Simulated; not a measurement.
**Single-point calculation of Ge$_{2}$H (charge −1)**

System: Ge$_{2}$H, charge −1.
Method: RKS TPSS/def2-TZVP.

The geometry comes from this level: PBE-D4/def2-TZVPD.

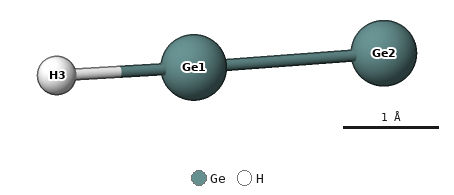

**Figure 1.** The structure as given in the input (ball-and-stick view, seen at a tilt; atoms are numbered from 1 in the order of the input). Sticks mark near contacts. Bond lengths as drawn: Ge–Ge 2.19 Å and Ge–H 1.58 Å.

## Input
```yaml
crystal:
  periodic: [false, false, false]
  atoms:
    - {symbol: Ge, position_ang: [0.295117, -0.175401, 0.093900]}
    - {symbol: Ge, position_ang: [-0.131744, -0.669146, 2.187782]}
    - {symbol: H, position_ang: [0.623327, 0.169946, -1.413782]}
basis:
  gaussian: {orbitals: def2-TZVP}
total_charge: -1
hamiltonian: {xc: {name: TPSS}}
output: {forces: true}
```

Hardware: 4 threads of AMD EPYC, 31 GiB of memory available, shared host.

Command:
```bash
dft run in.yaml --threads 4 --pin off --events-out ev --progress --plain --max-ram 3916MiB
```

## What the program printed
```
Error: YAML parse error: error: line 10 column 19: hamiltonian.xc: no functional is named "TPSS"; the names, which are not case-sensitive, are SVWN5, SPW92, PBE, PBE0, PBEsol, revPBE, revPBE0, RPBE, rPW86-PBE, HSE06, wPBEh, LC-wPBE, HISS, HF, BLYP, B3LYP, B3LYP5, BHLYP, CAM-B3LYP, r2SCAN, r2SCANh, r2SCAN0, r2SCAN50, B97, wB97, wB97X, wB97X-V, B97M-V, wB97M-V, B2PLYP, B2GP-PLYP, PBE0-DH, PBE-QIDH
  --> <input>:10:19
   |
 8 |   gaussian: {orbitals: def2-TZVP}
 9 | total_charge: -1
10 | hamiltonian: {xc: {name: TPSS}}
   |                   ^ hamiltonian.xc: no functional is named "TPSS"; the names, which are not case-sensitive, are SVWN5, SPW92, PBE, PBE0, PBEsol, revPBE, revPBE0, RPBE, rPW86-PBE, HSE06, wPBEh, LC-wPBE, HISS, HF, BLYP, B3LYP, B3LYP5, BHLYP, CAM-B3LYP, r2SCAN, r2SCANh, r2SCAN0, r2SCAN50, B97, wB97, wB97X, wB97X-V, B97M-V, wB97M-V, B2PLYP, B2GP-PLYP, PBE0-DH, PBE-QIDH
11 | output: {forces: true}
   |
```

## What the run reported

```csv
quantity,value
outcome,refused by the program
```

The input was spoiled on purpose: method. The program refused the input: “YAML parse error: error: line 10 column 19: hamiltonian.xc: no functional is named "TPSS" …”

Run time: the run behind this (3 atoms in its input) lasted 0.05 s of wall time on 4 threads of AMD EPYC 7R43. The machine was shared, and the program was a development build.
